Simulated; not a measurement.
BH$_{2}$F$_{3}$: several calculations on one system

## 1. Relaxation

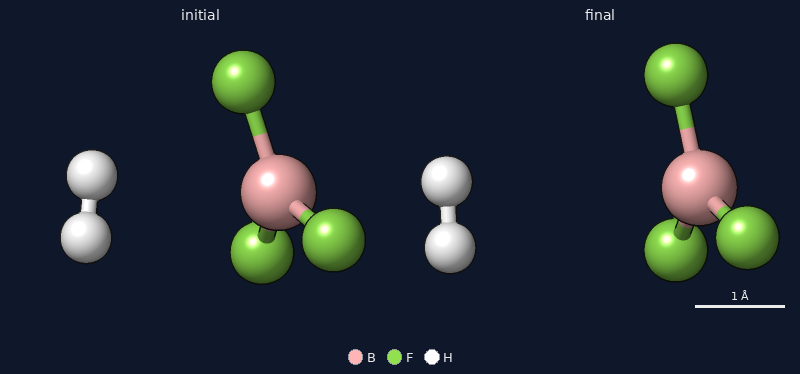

The structure of BH₂F₃ before (left) and after (right) a relaxation, at one scale.

The picture is a ball-and-stick view, seen at a tilt.

The run was meant to prepare an end point of a later path (reaction) calculation, from a guessed geometry; whether the relaxed structure still is that end point isn't judged here.

The calculation used an electronic-structure code, RHF/def2-SVP. (no spin polarisation; force threshold 0.03 eV/Å; at most 50 steps)

**What changed between the two?**

An H atom moves most after the best rigid fit: 0.55 Å. By element the largest moves are H 0.55 Å, F 0.40 Å, B 0.26 Å. Among the contacts that change: H–H 0.708 → 0.747 Å, B–F 1.308 → 1.298 Å. Over 7 accepted moves (9 points after the start) the energy falls by 4.04 kcal/mol. Largest force component: 1.3 eV/Å at the start, 0.0019 eV/Å at the end. The line search rejected the trial steps at points 2, 8 of the run, counted from 0. The forces were under the threshold at step 6 (counted from 0), but the run went on from there. The run took 7.7 s on 1 thread of Arm Neoverse V1 (shared host), peak memory 0.1 GiB.

Limits of the set-up: Hartree-Fock leaves out electron correlation.

## 2. Relaxation

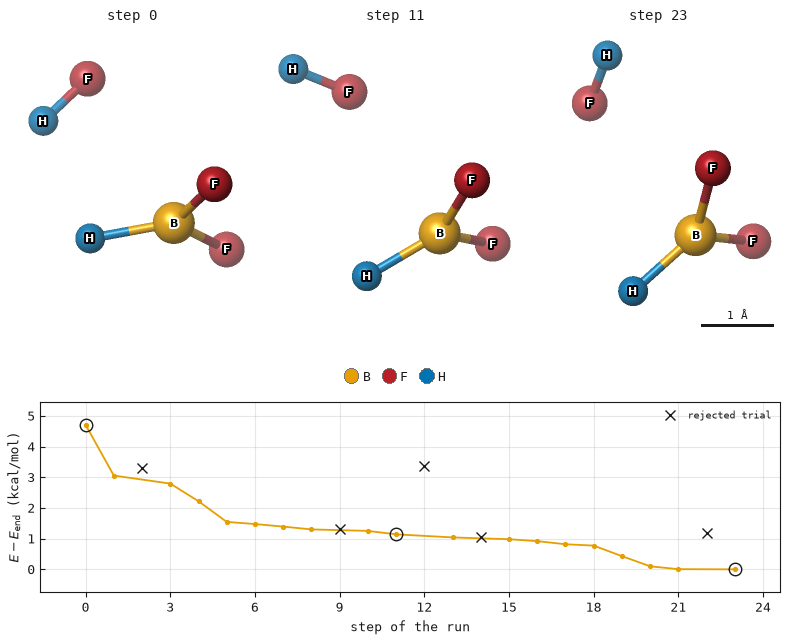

Frames of a relaxation of BH2F3, marked on the history of the run. A ball-and-stick model, seen from a free direction.

The run was meant to prepare an end point of a later path (reaction) calculation, from a guessed geometry; whether the relaxed structure still is that end point isn't judged here.

All numbers below come from RHF/def2-SVP. Set-up: no spin polarisation; force threshold 0.03 eV/Å; at most 50 steps.

Q: Describe the path.

A: The energy falls by 4.71 kcal/mol in 18 accepted moves (23 points after the start). Largest force component: 0.42 eV/Å at the start, 0.018 eV/Å at the end. The line search rejected the trial steps at points 2, 9, 12, 14, 22 of the run, counted from 0. The forces were under the threshold at step 21 (counted from 0), but the run went on from there. An H atom moves most after the best rigid fit: 1.07 Å. By element the largest moves are H 1.07 Å, F 0.49 Å, B 0.18 Å. Among the contacts that change: B–F 1.302 → 1.313 Å, F–H 0.909 → 0.904 Å. From step 0 to 11: an H atom moves most (0.75 Å), energy −3.57 kcal/mol. From step 11 to 23: an H atom moves most (0.67 Å), energy −1.14 kcal/mol.

Limits of the set-up: Hartree-Fock leaves out electron correlation.

## 3. Path

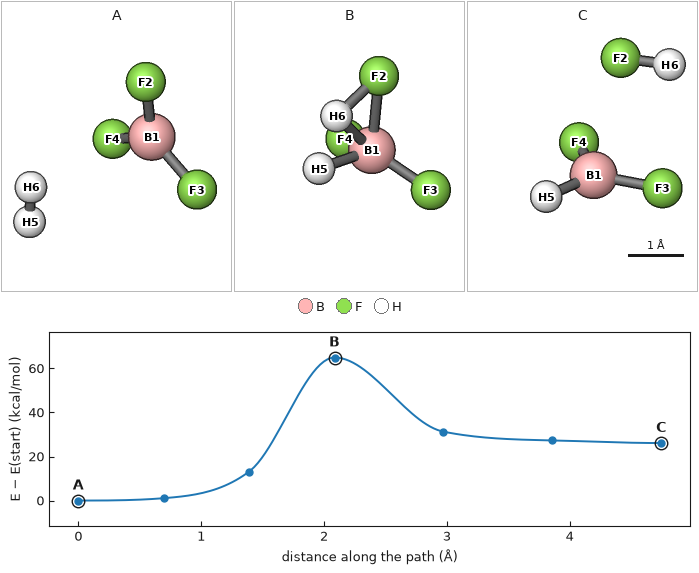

A search for the minimum-energy path of BH₂F₃, made up at the start of BF3 and H$_{2}$ by the nudged elastic band. Images are numbered from 0 (start) to 6 (end). Frames A to C are images 0, 3, 6. Style: ball-and-stick. Shown from a free direction.

These are results of RHF/def2-SVP, not measurements. Run with 5 movable images; climbing image; force threshold 0.05 eV/Å; iteration limit 60; starting path through a guess of the saddle point.

Describe the mechanism and the energy profile.

The highest point, image 3, lies 64.9 kcal/mol above the start and 38.8 kcal/mol above the end; the end is at +26.1 kcal/mol relative to the start. Breaking: B1–F2 (1.30 → 1.57 at the top → 2.57 Å), H5–H6 (0.75 → 1.05 at the top → 3.38 Å). Forming: B1–H5 (3.11 → 1.35 at the top → 1.19 Å), F2–H6 (3.05 → 1.13 at the top → 0.90 Å). The band is converged. At the top, the vibrational analysis gives one imaginary mode (1771i cm⁻¹), as a transition state must have.

Limits of the set-up: the start holds two separate molecules, 3.0 Å apart at their closest, whose relative position is a soft coordinate and is computed without a dispersion correction; Hartree-Fock leaves out electron correlation.

Cost: 52 s on 1 thread of Arm Neoverse V1, with other jobs on the host, peak memory 0.11 GiB.
